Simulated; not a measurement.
# BRu5: one candidate of a structure search, part 2 of 3

Aim: relax a trial structure of BRu5 and see where it ends.

DFT PBE, scalar-relativistic, plane waves, PAW. The steps go on from the part before.

## (3) Rough relaxation on the coarse mesh

input.yaml reads:

```yaml
crystal:
  lattice:
    - [0.0, 3.305194, 3.305194]
    - [3.305194, 0.0, 3.305194]
    - [3.305194, 3.305194, 0.0]
  atoms:
    - { symbol: B, position: [0.0, 0.0, 0.0] }
    - { symbol: Ru, position: [0.125, 0.625, 0.625] }
    - { symbol: Ru, position: [0.625, 0.625, 0.625] }
    - { symbol: Ru, position: [0.625, 0.125, 0.625] }
    - { symbol: Ru, position: [0.625, 0.625, 0.125] }
    - { symbol: Ru, position: [0.25, 0.25, 0.25] }
basis:
  ecutwfc: 420
kpoints:
  mp_grid: { grid: [4, 4, 4] }
hamiltonian:
  xc: pbe
scf:
  occupations: { method: gaussian, width: 0.1 }
  lower_state_search: "off"
output:
  forces: true
  stress: true
  eigenvalues: true
relax:
  adjacent_minimum: "off"
  f_tol: 0.04
  max_steps: 70
  cell: { stress_tol: 0.4 }
```

Started as:

```
dft run input.yaml --threads 1 --pin off --max-ram 2560MiB --backend cpu --events-out ev --progress --plain --runs-dir out
```

What it wrote:

```text
Warning: RAYON_NUM_THREADS=1 ignored (pool sized by the plan → 1); use --threads N
Engine: dft, x86_64-unknown-linux-gnu
Pseudopotentials: kind: paw
Pseudopotential: B, paw, valence charge 3, recommended cutoff 420 eV (normal), B.paw
Pseudopotential: Ru, paw, valence charge 16, recommended cutoff 420 eV (normal), Ru.paw
Functional definition: PBE
  parameter kappa = 0.804
  parameter beta = 0.06672455060314922
  exchange = pbe_x(kappa = kappa, mu = beta*pi^2/3)
  correlation = pbe_c(beta = beta)
Crystal: 6 atoms, lattice volume = 72.214 Å³
Basis set: ecut = 420 eV, 1411 PW (Γ), exchange–correlation on 64×64×64 points (8 copies of the dense FFT grid, shifted against one another)
Bands: 50, of which v1, the nominal top of the filled ones, is band 42 counted from 1 (41 counted from 0)
Symmetry: 24 space group operations
Space group: F-43m (ITA 216), of the structure as read, at distance tolerance 4.2e-5 Å
k-points: 8 of 64 (time reversal used)
Non-local potential: B, projectors of the file, l = 0: 2, l = 1: 2, l = 2: 1
Non-local potential: Ru, projectors of the file, l = 0: 3, l = 1: 2, l = 2: 2, l = 3: 1
PAW form: soft (Blöchl's): semilocal exchange-correlation on the pseudo side does not see the compensation charge
PAW one-centre angular grid: B, 110 points (default); XC on 64 Gauss nodes
PAW one-centre angular grid: Ru, 590 points (default); XC on 64 Gauss nodes
Initial density: superposition of atomic densities (neutral atoms: chi_scale 0, normalization atom), corrected by the library's trained network
Initial wavefunctions: pseudopotential atomic-orbital guess
Functional: x = pbe(κ = 0.804, μ = 0.2195149727645171), c = pbe(β = 0.06672455060314922)
SCF iter   1: F=—  HF=-29539.720762 eV  |F-HF|=—  |Δ(HF+E_count)|=         —  Δρ=1.51e-2  dr2=1.45e-1  ethr=1.77e-3  ⟨swp⟩=5.5  Hψ=1322  notcnv=0
preconditioner: auto → Resta (q_TF=auto, 2.792 Å⁻¹)  ε∞=26.7  [insulator: Δε(μ)=0.124 eV  Ē_g=5.656 eV  σ=0.100 eV  W_gap=0.57  n_scr=26 (ndim 8)  ℏωp=28.7 eV  f_vac=0.000  D(μ)=7.08/eV (n_scr^D=88)  ε∞_Penn≈26.7]
SCF iter   2: F=—  HF=-29539.686708 eV  |F-HF|=—  |Δ(HF+E_count)|=   3.41e-2  Δρ=7.05e-3  dr2=4.59e-2  ethr=1.75e-4  ⟨swp⟩=1.0  Hψ=464  notcnv=0
SCF iter   3: F=—  HF=-29539.673912 eV  |F-HF|=—  |Δ(HF+E_count)|=   1.28e-2  Δρ=1.41e-3  dr2=1.06e-3  ethr=5.53e-5  ⟨swp⟩=2.0  Hψ=557  notcnv=0
SCF iter   4: F=—  HF=-29539.673706 eV  |F-HF|=—  |Δ(HF+E_count)|=   2.06e-4  Δρ=2.83e-4  dr2=4.98e-5  ethr=1.28e-6  ⟨swp⟩=2.1  Hψ=675  notcnv=0
SCF iter   5: F=—  HF=-29539.673710 eV  |F-HF|=—  |Δ(HF+E_count)|=   3.39e-6  Δρ=6.98e-5  dr2=2.04e-6  ethr=6.00e-8  ⟨swp⟩=2.0  Hψ=547  notcnv=0
SCF iter   6: F=-29539.673710 eV  HF=-29539.673710 eV  |F-HF|=2.39e-8  |Δ(HF+E_count)|=   8.75e-8  Δρ=1.43e-5  dr2=7.68e-8  ethr=1.20e-10  ⟨swp⟩=7.1  Hψ=1960  notcnv=0
SCF 1 converged in 6 iterations: F = -29539.673710 eV  dr2 = 7.68e-8
relax step   1: F+E_penalty+E_count = -29539.67370959 eV  Δ(F+E_penalty+E_count) = +0.000e0 eV  max|allowed force component| = 3.216e-1 eV/Å  Δτ_max = 0.0000 Å  P = +60.752 GPa  Ω = 72.214 Å³  (6 SCF iters, dr2 threshold 1.00e-7 eV, accepted)
Crystal: 6 atoms, lattice volume = 83.299 Å³
Basis set: ecut = 420 eV, 1639 PW (Γ), exchange–correlation on 64×64×64 points (8 copies of the dense FFT grid, shifted against one another)
Initial density: handed on by an earlier stage of this run
Initial wavefunctions: those handed on with the density
iter 1 solved again at ethr=1.33e-3 eV; its pass at ethr=3.10e-3 eV (dr2=1.10e0 eV) is discarded
SCF iter   1: F=—  HF=-29541.874728 eV  |F-HF|=—  |Δ(HF+E_count)|=         —  Δρ=2.56e-2  dr2=1.10e0  ethr=1.33e-3  ⟨swp⟩=1.0  Hψ=1820  notcnv=0
preconditioner: auto → Kerker (q_TF=auto, 2.727 Å⁻¹)  [metal: Δε(μ)=0.040 eV  Ē_g=4.712 eV  σ=0.100 eV  W_gap=0.22  n_scr=26 (ndim 8)  ℏωp=26.7 eV  f_vac=0.000  D(μ)=14.62/eV (n_scr^D=258)]
SCF iter   2: F=—  HF=-29541.831234 eV  |F-HF|=—  |Δ(HF+E_count)|=   4.35e-2  Δρ=1.12e-2  dr2=2.27e-1  ethr=1.32e-3  ⟨swp⟩=1.0  Hψ=400  notcnv=0
SCF iter   3: F=—  HF=-29541.819964 eV  |F-HF|=—  |Δ(HF+E_count)|=   1.13e-2  Δρ=1.79e-3  dr2=3.87e-3  ethr=2.74e-4  ⟨swp⟩=1.2  Hψ=402  notcnv=0
SCF iter   4: F=—  HF=-29541.819767 eV  |F-HF|=—  |Δ(HF+E_count)|=   1.97e-4  Δρ=2.06e-4  dr2=2.97e-5  ethr=4.66e-6  ⟨swp⟩=1.4  Hψ=403  notcnv=0
SCF iter   5: F=—  HF=-29541.819785 eV  |F-HF|=—  |Δ(HF+E_count)|=   1.78e-5  Δρ=7.20e-5  dr2=7.91e-6  ethr=3.58e-8  ⟨swp⟩=2.0  Hψ=690  notcnv=0
SCF iter   6: F=-29541.819784 eV  HF=-29541.819784 eV  |F-HF|=1.84e-8  |Δ(HF+E_count)|=   5.28e-7  Δρ=1.46e-5  dr2=8.79e-8  ethr=7.23e-10  ⟨swp⟩=3.2  Hψ=1519  notcnv=0
SCF 2 converged in 6 iterations: F = -29541.819784 eV  dr2 = 8.79e-8
relax step   2: F+E_penalty+E_count = -29541.81978403 eV  Δ(F+E_penalty+E_count) = -2.146e0 eV  max|allowed force component| = 6.237e-3 eV/Å  Δτ_max = 0.0045 Å  P = +7.814 GPa  Ω = 83.299 Å³  energy of the carried Pulay correction = -7.997e-3 eV  (6 SCF iters, dr2 threshold 6.00e-7 eV, accepted)
Crystal: 6 atoms, lattice volume = 85.226 Å³
Basis set: ecut = 420 eV, 1687 PW (Γ), exchange–correlation on 64×64×64 points (8 copies of the dense FFT grid, shifted against one another)
iter 1 solved again at ethr=2.75e-5 eV; its pass at ethr=3.10e-3 eV (dr2=2.29e-2 eV) is discarded
SCF iter   1: F=—  HF=-29541.877626 eV  |F-HF|=—  |Δ(HF+E_count)|=         —  Δρ=3.73e-3  dr2=2.36e-2  ethr=2.75e-5  ⟨swp⟩=1.5  Hψ=1539  notcnv=0
preconditioner: auto → Kerker (q_TF=auto, 2.716 Å⁻¹)  [metal: Δε(μ)=0.066 eV  Ē_g=4.565 eV  σ=0.100 eV  W_gap=0.33  n_scr=26 (ndim 8)  ℏωp=26.4 eV  f_vac=0.000  D(μ)=12.19/eV (n_scr^D=168)]
SCF iter   2: F=—  HF=-29541.876610 eV  |F-HF|=—  |Δ(HF+E_count)|=   1.02e-3  Δρ=1.69e-3  dr2=5.02e-3  ethr=2.75e-5  ⟨swp⟩=1.0  Hψ=400  notcnv=0
SCF iter   3: F=—  HF=-29541.876362 eV  |F-HF|=—  |Δ(HF+E_count)|=   2.48e-4  Δρ=2.61e-4  dr2=5.64e-5  ethr=6.05e-6  ⟨swp⟩=1.2  Hψ=402  notcnv=0
SCF iter   4: F=—  HF=-29541.876384 eV  |F-HF|=—  |Δ(HF+E_count)|=   2.23e-5  Δρ=4.41e-5  dr2=1.14e-6  ethr=6.80e-8  ⟨swp⟩=2.4  Hψ=673  notcnv=0
iter 5 did not close the SCF: its close was put off for the readings that it lacked (scf_convergence_deferred on its scf_iter line)
SCF iter   5: F=-29541.876384 eV  HF=-29541.876384 eV  |F-HF|=1.77e-7  |Δ(HF+E_count)|=   8.23e-8  Δρ=1.64e-5  dr2=2.79e-7  ethr=1.37e-9  ⟨swp⟩=2.0  Hψ=695  notcnv=0
SCF iter   6: F=-29541.876384 eV  HF=-29541.876384 eV  |F-HF|=8.20e-9  |Δ(HF+E_count)|=  4.07e-10  Δρ=3.28e-6  dr2=1.37e-8  ethr=3.36e-10  ⟨swp⟩=2.0  Hψ=1161  notcnv=0
SCF 3 converged in 6 iterations: F = -29541.876384 eV  dr2 = 1.37e-8
relax step   3: F+E_penalty+E_count = -29541.87638411 eV  Δ(F+E_penalty+E_count) = -5.660e-2 eV  max|allowed force component| = 1.362e-2 eV/Å  Δτ_max = 0.0001 Å  P = +1.929 GPa  Ω = 85.226 Å³  energy of the carried Pulay correction = -9.274e-3 eV  (6 SCF iters, dr2 threshold 6.00e-7 eV, accepted)
Crystal: 6 atoms, lattice volume = 85.877 Å³
iter 1 solved again at ethr=3.25e-6 eV; its pass at ethr=3.10e-3 eV (dr2=2.70e-3 eV) is discarded
SCF iter   1: F=—  HF=-29541.880179 eV  |F-HF|=—  |Δ(HF+E_count)|=         —  Δρ=1.24e-3  dr2=2.64e-3  ethr=3.25e-6  ⟨swp⟩=2.1  Hψ=1453  notcnv=0
preconditioner: auto → Kerker (q_TF=auto, 2.713 Å⁻¹)  [metal: Δε(μ)=0.068 eV  Ē_g=4.521 eV  σ=0.100 eV  W_gap=0.34  n_scr=26 (ndim 8)  ℏωp=26.3 eV  f_vac=0.000  D(μ)=12.06/eV (n_scr^D=168)]
SCF iter   2: F=—  HF=-29541.880068 eV  |F-HF|=—  |Δ(HF+E_count)|=   1.11e-4  Δρ=5.62e-4  dr2=5.64e-4  ethr=3.18e-6  ⟨swp⟩=1.0  Hψ=400  notcnv=0
SCF iter   3: F=—  HF=-29541.880068 eV  |F-HF|=—  |Δ(HF+E_count)|=   4.48e-8  Δρ=8.58e-5  dr2=6.14e-6  ethr=6.80e-7  ⟨swp⟩=1.2  Hψ=402  notcnv=0
iter 4 did not close the SCF: its close was put off for the readings that it lacked (scf_convergence_deferred on its scf_iter line)
SCF iter   4: F=-29541.880068 eV  HF=-29541.880068 eV  |F-HF|=7.92e-8  |Δ(HF+E_count)|=   8.77e-8  Δρ=1.07e-5  dr2=1.31e-7  ethr=7.39e-9  ⟨swp⟩=1.8  Hψ=469  notcnv=0
iter 5 did not close the SCF: its close was put off for the readings that it lacked (scf_convergence_deferred on its scf_iter line)
SCF iter   5: F=-29541.880068 eV  HF=-29541.880068 eV  |F-HF|=1.13e-8  |Δ(HF+E_count)|=   2.71e-9  Δρ=3.60e-6  dr2=1.61e-8  ethr=1.58e-10  ⟨swp⟩=2.2  Hψ=626  notcnv=0
SCF iter   6: F=-29541.880068 eV  HF=-29541.880068 eV  |F-HF|=1.67e-10  |Δ(HF+E_count)|=   1.06e-9  Δρ=8.41e-7  dr2=5.57e-10  ethr=1.93e-11  ⟨swp⟩=2.0  Hψ=920  notcnv=0
SCF 4 converged in 6 iterations: F = -29541.880068 eV  dr2 = 5.57e-10
relax step   4: F+E_penalty+E_count = -29541.88006807 eV  Δ(F+E_penalty+E_count) = -3.684e-3 eV  max|allowed force component| = 8.482e-3 eV/Å  Δτ_max = 0.0002 Å  P = +0.098 GPa  Ω = 85.877 Å³  energy of the carried Pulay correction = -9.698e-3 eV  (6 SCF iters, dr2 threshold 6.00e-7 eV, accepted)
Basis set: ecut = 420 eV, 1687 PW (Γ), exchange–correlation on 72×72×72 points (8 copies of the dense FFT grid, shifted against one another)
Initial wavefunctions: pseudopotential atomic-orbital guess (no wavefunctions were taken with the density)
iter 1 solved again at ethr=2.25e-7 eV; its pass at ethr=3.10e-3 eV (dr2=1.87e-4 eV) is discarded
SCF iter   1: F=—  HF=-29541.890778 eV  |F-HF|=—  |Δ(HF+E_count)|=         —  Δρ=9.67e-4  dr2=3.35e-5  ethr=2.25e-7  ⟨swp⟩=3.0  Hψ=2252  notcnv=0
preconditioner: auto → Kerker (q_TF=auto, 2.713 Å⁻¹)  [metal: Δε(μ)=0.071 eV  Ē_g=4.521 eV  σ=0.100 eV  W_gap=0.35  n_scr=26 (ndim 8)  ℏωp=26.3 eV  f_vac=0.000  D(μ)=11.90/eV (n_scr^D=168)]
SCF iter   2: F=—  HF=-29541.891785 eV  |F-HF|=—  |Δ(HF+E_count)|=   1.01e-3  Δρ=4.94e-4  dr2=8.31e-6  ethr=4.04e-8  ⟨swp⟩=1.2  Hψ=402  notcnv=0
SCF iter   3: F=—  HF=-29541.892132 eV  |F-HF|=—  |Δ(HF+E_count)|=   3.47e-4  Δρ=2.42e-5  dr2=7.66e-8  ethr=1.00e-8  ⟨swp⟩=2.0  Hψ=532  notcnv=0
SCF iter   4: F=—  HF=-29541.892132 eV  |F-HF|=—  |Δ(HF+E_count)|=   5.94e-7  Δρ=3.34e-6  dr2=4.85e-9  ethr=9.23e-11  ⟨swp⟩=2.1  Hψ=627  notcnv=0
iter 5 did not close the SCF: its close was put off for the readings that it lacked (scf_convergence_deferred on its scf_iter line)
SCF iter   5: F=-29541.892132 eV  HF=-29541.892132 eV  |F-HF|=8.73e-11  |Δ(HF+E_count)|=   2.14e-9  Δρ=6.00e-7  dr2=2.28e-10  ethr=5.85e-12  ⟨swp⟩=2.0  Hψ=683  notcnv=0
SCF iter   6: F=-29541.892132 eV  HF=-29541.892132 eV  |F-HF|=0.00e0  |Δ(HF+E_count)|=  3.64e-11  Δρ=1.26e-7  dr2=1.04e-11  ethr=1.00e-12  ⟨swp⟩=2.0  Hψ=1123  notcnv=0
SCF 5 converged in 6 iterations: F = -29541.892132 eV  dr2 = 1.04e-11
relax step   5: F+E_penalty+E_count = -29541.89213245 eV  Δ(F+E_penalty+E_count) = -1.206e-2 eV  max|allowed force component| = 8.103e-3 eV/Å  Δτ_max = 0.0000 Å  P = +0.309 GPa  Ω = 85.877 Å³  stress off target by 3.09e-1 GPa  SCF on the basis re-selected at this cell (its energy is not comparable with the rows above)  (6 SCF iters)
basis re-selected at this cell: Δ(F+E_penalty+E_count) = -1.206e-2 eV, ΔP = +0.211 GPa vs the last step (what re-selecting the basis moved, of the pressure what is left beyond the Pulay correction that the steps carried, after the strain that the cell walked since its last selection, with what the two solves' SCF thresholds leave and, on support functions, any second-order correction that the steps lacked; it is no measure of the basis error at this ecutwfc). The dense FFT grid was sized anew with the basis: this SCF ran on 36×36×36 points, the steps before it on 32×32×32, so part of this shift can come from that change (see relax.cell in the input reference). This SCF's stress stands 3.09e-1 GPa from its target on what of the cell is left free (relax.cell.stress_tol is 4.00e-1 GPa) and its largest allowed force component is 8.10e-3 eV/Å (relax.f_tol is 4.00e-2 eV/Å): within both
SCF converged after 6 iterations
Free energy (F): -29541.892132 eV
Harris-Foulkes:  -29541.892132 eV  (|F-HF|=0.00e0)
Internal energy: -29541.832666 eV  (E = F + TS)
E sigma→0 (E₀):  -29541.862399 eV
Entropy (-TS):   -0.059467 eV (-9.911 meV/atom)
Fermi energy:    19.251432 eV
--- Per-component energies (eV) ---
  E_band       = -565.845323
  E_kinetic    = 2613.445780
  E_local      = -8321.427436  (includes V_loc(G=0)·N_el)
  E_nonlocal   = 1737.742683
  E_hartree    = 2873.397554
  E_xc         = -978.379467
  E_vxc        = -1225.640983  (∫ρ·V_xc dr)
  E_paw        = -17386.065787  (= ΣΔE_a)
  E_vpaw       = -1116.759946  (= ΣTr[D̂ρ^β])
  E_aug_tail   = -0.000823  (compensation charges beyond the density's cutoff)
  E_ewald      = -10080.545171
  E_smearing   = -0.059467  (= −TS)
  E_closure    = -0.000000  (closes the sum)
  Σ components = -29541.892132   (vs F -29541.892132, Δ=0.00e0)
--- Forces (eV/Å), atoms counted from 1 ---
  atom   1  B      0.00000000    -0.00000000    -0.00000000
  atom   2  Ru    -0.00810350     0.00810350     0.00810350
  atom   3  Ru    -0.00810350    -0.00810350    -0.00810350
  atom   4  Ru     0.00810350    -0.00810350     0.00810350
  atom   5  Ru     0.00810350     0.00810350    -0.00810350
  atom   6  Ru     0.00000000    -0.00000000     0.00000000
  max |Σ_I F_I| component: 1.02e-16 eV/Å
--- Stress (GPa, compression-positive) ---
        0.308998       0.000000       0.000000
        0.000000       0.308998       0.000000
        0.000000       0.000000       0.308998
  P = ⅓ Tr σ = 0.3090 GPa (3.090 kbar)
--- Band table (eV; the first three rows and the last of 8) ---
  k-point 0: bands = ["-53.9980", "-53.6881", "-53.6881", "-53.6881", "-53.5645", "-25.2698", "-24.2955", "-24.2955", "-24.2955", "-23.9510", "-23.9510", "-23.5405", "-23.5405", "-23.5405", "-23.3102", "-23.3102", "-23.3102", "-23.2463", "-23.2463", "-23.2463", "10.3897", "11.2505", "13.3098", "13.3098", "13.3098", "14.3026", "14.3026", "14.3026", "14.6440", "14.6440", "17.0563", "17.0563", "17.1677", "17.1677", "17.1677", "18.1617", "19.1608", "19.1608", "19.1608", "19.3857", "19.3857", "19.3857", "19.7582", "19.7582", "21.2681", "21.2681", "21.2681", "22.3593", "22.3593", "22.3593"]
  k-point 1: bands = ["-53.9658", "-53.7213", "-53.6881", "-53.6881", "-53.5650", "-25.1156", "-24.2467", "-24.2287", "-24.2287", "-23.9151", "-23.9151", "-23.5679", "-23.5371", "-23.5371", "-23.4510", "-23.4090", "-23.4090", "-23.3101", "-23.2633", "-23.2633", "10.9386", "11.7663", "13.2904", "13.7082", "13.7082", "14.1208", "14.5836", "14.5836", "15.1003", "15.1003", "16.6066", "16.6066", "16.6484", "17.0590", "17.0590", "17.9640", "18.6272", "18.6272", "19.0954", "19.1850", "19.1850", "19.3358", "19.9275", "19.9743", "19.9743", "20.5674", "20.5674", "21.6021", "21.6021", "22.3588"]
  k-point 2: bands = ["-53.9205", "-53.7678", "-53.6882", "-53.6882", "-53.5654", "-24.9340", "-24.1703", "-24.1703", "-24.0738", "-23.8686", "-23.7537", "-23.7537", "-23.6852", "-23.6852", "-23.5338", "-23.4819", "-23.4819", "-23.3100", "-23.2722", "-23.2722", "11.6154", "12.2980", "13.5832", "14.0756", "14.1400", "14.1400", "15.0499", "15.0499", "15.9320", "15.9320", "16.1510", "16.1730", "16.1730", "16.4634", "16.5611", "16.5611", "18.2890", "18.2890", "18.3825", "19.0301", "19.0301", "19.0316", "19.3958", "19.3958", "19.8059", "19.8059", "20.5325", "21.2343", "21.2343", "22.3584"]
  k-point 7: bands = ["-53.8496", "-53.8379", "-53.6893", "-53.6883", "-53.5660", "-24.5686", "-24.5311", "-24.0212", "-23.9947", "-23.8202", "-23.8074", "-23.7969", "-23.7517", "-23.5336", "-23.4882", "-23.4835", "-23.4419", "-23.4300", "-23.4066", "-23.4032", "11.8712", "13.9207", "13.9771", "14.3035", "14.3178", "14.7991", "14.9472", "15.0600", "15.1525", "15.3036", "15.4805", "16.0650", "16.2407", "16.4348", "16.8046", "16.9577", "17.5616", "17.5834", "17.7730", "17.8518", "18.8334", "19.3889", "19.5793", "19.7410", "19.9009", "19.9442", "20.1675", "20.3192", "20.5500", "22.9318"]
--- Relaxed structure (4 steps of the walk, 4 accepted, 1 SCFs on fresh bases) ---
  F+E_penalty+E_count = -29541.89213245 eV   max|allowed force component| = 8.103e-3 eV/Å   (the final SCF, on the basis selected at the relaxed cell)
  cell:  # Å, volume = 85.8774 Å³
    - [-5.518924833130036e-33, 3.5017318583368344, 3.5017318583368344]
    - [3.5017318583368344, -2.054071850761035e-33, 3.5017318583368344]
    - [3.5017318583368344, 3.5017318583368344, -3.1591306603952654e-33]
  atoms:
    - { symbol: B, position: [-3.382807455101623e-20, -1.1617722573074362e-20, 1.2301118018552246e-20] }
    - { symbol: Ru, position: [0.12385490783284048, 0.6253816973890531, 0.6253816973890531] }
    - { symbol: Ru, position: [0.6253816973890531, 0.6253816973890531, 0.6253816973890531] }
    - { symbol: Ru, position: [0.6253816973890531, 0.12385490783284048, 0.6253816973890531] }
    - { symbol: Ru, position: [0.6253816973890531, 0.6253816973890531, 0.12385490783284048] }
    - { symbol: Ru, position: [0.25, 0.25, 0.25] }
```

It took 21 s on 1 thread of Intel Xeon at 2.70GHz, shared host; peak memory 0.36 GiB.

Step by step:

```csv
step,energy from step 1 (eV/cell),largest force component (eV/Å),pressure (GPa),volume (Å³)
1,0.0000,0.3216,60.75,72.21
2,-2.1461,0.0062,7.81,83.30
3,-2.2027,0.0136,1.93,85.23
4,-2.2064,0.0085,0.10,85.88
5,-2.2184,0.0081,0.31,85.88
```

Step 1 is the start. Step 5 repeats the geometry before it on a plane-wave basis chosen anew for that cell, so its energy need not be comparable with the rows above.

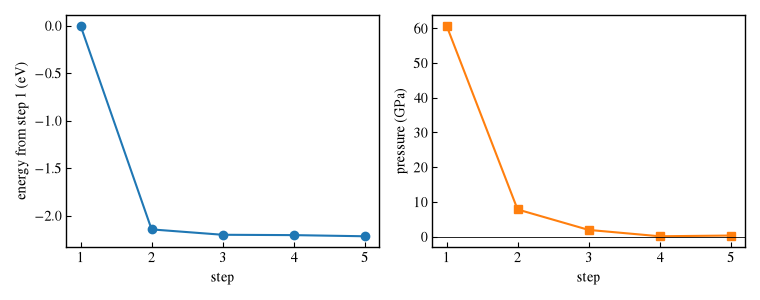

Energy and pressure along the relaxation.

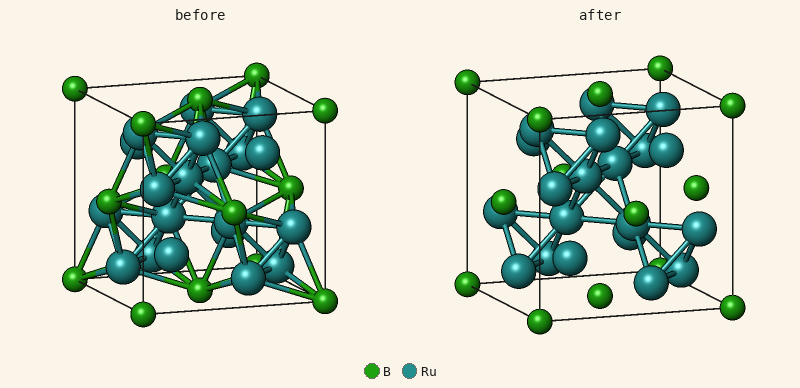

The structure before (left) and after (right) the relaxation, drawn at the same scale.

Lengths and angles in the start's conventional setting:

|  | before | after | change |
| --- | --- | --- | --- |
| a (Å) | 6.610 | 7.003 | +5.9 % |
| b (Å) | 6.610 | 7.003 | +5.9 % |
| c (Å) | 6.610 | 7.003 | +5.9 % |
| volume (Å³/atom) | 12.04 | 14.31 | +18.9 % |
| shortest distance (Å) | 2.337 | 2.469 | +5.6 % |
| space group (0.01 Å) | F-43m | F-43m | same |

The run keeps the 24 symmetry operations of the start, so it could not have lowered the symmetry.

## (4) Spin check on a coarse mesh

input.yaml reads:

```yaml
crystal:
  lattice:
    - [0.0, 3.5017318583, 3.5017318583]
    - [3.5017318583, 0.0, 3.5017318583]
    - [3.5017318583, 3.5017318583, 0.0]
  atoms:
    - { symbol: B, position: [0.0, 0.0, 0.0] }
    - { symbol: Ru, position: [0.3746183026, 0.3746183026, 0.8761450922], spin: 1.0 }
    - { symbol: Ru, position: [0.3746183026, 0.8761450922, 0.3746183026], spin: 1.0 }
    - { symbol: Ru, position: [0.8761450922, 0.3746183026, 0.3746183026], spin: 1.0 }
    - { symbol: Ru, position: [0.3746183026, 0.3746183026, 0.3746183026], spin: 1.0 }
    - { symbol: Ru, position: [0.75, 0.75, 0.75], spin: 1.0 }
basis:
  ecutwfc: 420
kpoints:
  mp_grid: { grid: [4, 4, 4] }
hamiltonian:
  xc: pbe
scf:
  occupations: { method: gaussian, width: 0.1 }
  lower_state_search: "off"
output:
  forces: true
  stress: true
  eigenvalues: true
  populations: true
magnetization:
  spin_polarized: true
```

Started as:

```
dft run input.yaml --threads 1 --pin off --max-ram 2560MiB --backend cpu --events-out ev --progress --plain --runs-dir out
```

What it wrote, cut to the lines that bear on the results:

```text
[...]
SCF converged after 22 iterations
Magnetization: 2.4243 μB (42.7122 up, 40.2878 down)
Absolute magnetization: 2.4382 μB (∫|ρ↑−ρ↓|, with the PAW one-centre terms)
Spin contamination: 0.0188 ħ² per cell (⟨S²⟩ above its minimum at these occupations)
[...]
        0.000000      -0.000000       1.212047
  P = ⅓ Tr σ = 1.2120 GPa (12.120 kbar)
--- Band table (eV; the first three rows and the last of 16) ---
[...]
--- Löwdin populations: 6 sites ---
  site symbol       q [e]    m [muB]
     0      B      3.5538     0.0242
     1     Ru     15.8304     0.4133
     2     Ru     15.8304     0.4133
     3     Ru     15.8304     0.4133
     4     Ru     15.8304     0.4133
     5     Ru     15.7695     0.7546
  spilling = 0.004279 (of n_electrons = 83.000000)
```

It took 19 s on 1 thread of Intel Xeon at 2.70GHz, shared host; peak memory 0.39 GiB.

By site:

```tsv
atom	moment in the atom's sphere (μB)	Löwdin electrons
B1	0.02	3.55
Ru2	0.37	15.83
Ru3	0.37	15.83
Ru4	0.37	15.83
Ru5	0.37	15.83
Ru6	0.72	15.77
```

The Löwdin counts miss 0.36 of the 83 electrons, which the atomic orbitals do not span, so they are no charges.

The same cell is solved with trial moments on Ru. The largest site moment that stays is 0.72 μB and the cell's total 2.42 μB. The workflow keeps spin only above 0.25 μB on a site, so spin is kept from here on.

(Part 2 of 3 ends here.)
